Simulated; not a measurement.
# BFH6N2: the cost of one run

Program: an electronic-structure code. Level of theory: RKS BHLYP/6-31G*. These are calculated values, not measurements.

### Step 1. The starting structure

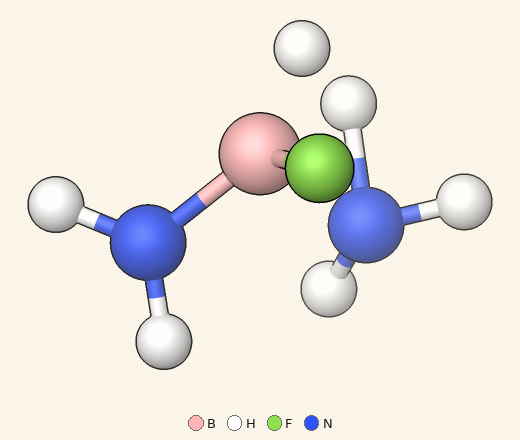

Start, viewed from a free direction; boron pink, hydrogen white, fluorine green, nitrogen blue.

Coordinates:

```xyz
10

B     0.0000    0.0000    0.0000
H     0.0000    0.0000    1.5400
F     1.1431    0.0000   -0.6600
N    -1.3423    0.0000   -0.7750
H    -2.0112   -0.8164   -0.6764
H    -1.5914    0.8164   -1.4036
N    -0.2314    1.7403    0.5833
H    -1.1621    2.2275    0.4417
H     0.5667    2.2503    1.0593
H    -0.1183    0.8900    1.5631
```

### Step 2. A restrained relaxation towards end A

Springs on the bonds that form and break draw the guess towards this end; the thresholds are loose.

input.yaml reads:

```yaml
crystal:
  periodic: [false, false, false]
  atoms:
    - { symbol: B, position_ang: [0.0, 0.0, 0.0] }
    - { symbol: H, position_ang: [0.0, 0.0, 1.54] }
    - { symbol: F, position_ang: [1.1431, 0.0, -0.66] }
    - { symbol: "N", position_ang: [-1.3423, 0.0, -0.775] }
    - { symbol: H, position_ang: [-2.0112, -0.8164, -0.6764] }
    - { symbol: H, position_ang: [-1.5914, 0.8164, -1.4036] }
    - { symbol: "N", position_ang: [-0.2314, 1.7403, 0.5833] }
    - { symbol: H, position_ang: [-1.1621, 2.2275, 0.4417] }
    - { symbol: H, position_ang: [0.5667, 2.2503, 1.0593] }
    - { symbol: H, position_ang: [-0.1183, 0.89, 1.5631] }
basis:
  gaussian: { orbitals: "6-31G*" }
hamiltonian:
  xc: { name: BHLYP }
relax:
  f_tol: 0.15
  max_steps: 25
  restrain:
    - { distance: [0, 6], at: 2.75, k: 30.0 }
    - { distance: [9, 1], at: 1.86, k: 30.0 }
    - { distance: [0, 1], at: 1.19, k: 30.0 }
    - { distance: [9, 6], at: 1.06, k: 30.0 }
```

Started as:

```sh
> dft run input.yaml --threads 1 --pin off --max-ram 2048MiB --backend cpu --events-out ev --progress --plain --runs-dir out
```

Q: Estimate wall time and peak memory on 1 thread of Arm Neoverse V1, shared host.

About 43 s, with a peak of 0.14 GiB.
